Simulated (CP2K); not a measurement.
# Methanesulfonic acid: bond lengths and angles

Methanesulfonic acid (CH₄O₃S), its geometry optimised with PBE in CP2K. Hydrogen atoms carry no label.

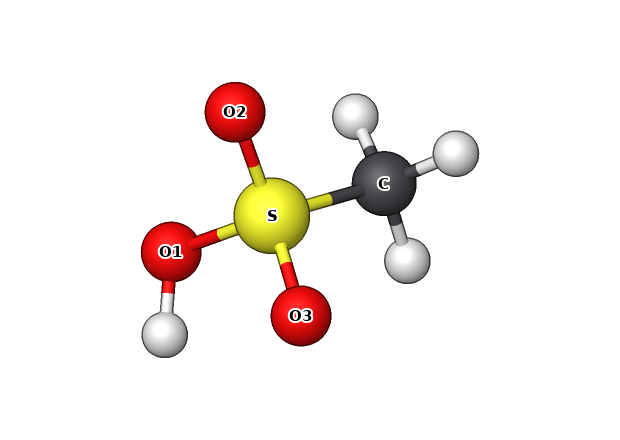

The atoms other than hydrogen don't lie in one plane. Among the bonds without hydrogen the shortest is an S–O bond with 1.438 Å, the longest a C–S bond with 1.782 Å. The four neighbours of S form a tetrahedron.

| bond | length (Å) |
| --- | --- |
| C–S | 1.782 |
| S–O1 | 1.626 |
| S–O2 | 1.438 |
| S–O3 | 1.446 |

```
  angle  degrees
 C–S–O1    101.1
 C–S–O2    108.8
 C–S–O3    109.4
O1–S–O2    106.3
O1–S–O3    107.1
O2–S–O3    122.0
```

The run (CP2K, relaxation, PBE, CH4O3S, 9 atoms, basis TZV2P-MOLOPT) took 3.1 min on 2 threads of Arm Neoverse V2, shared host.
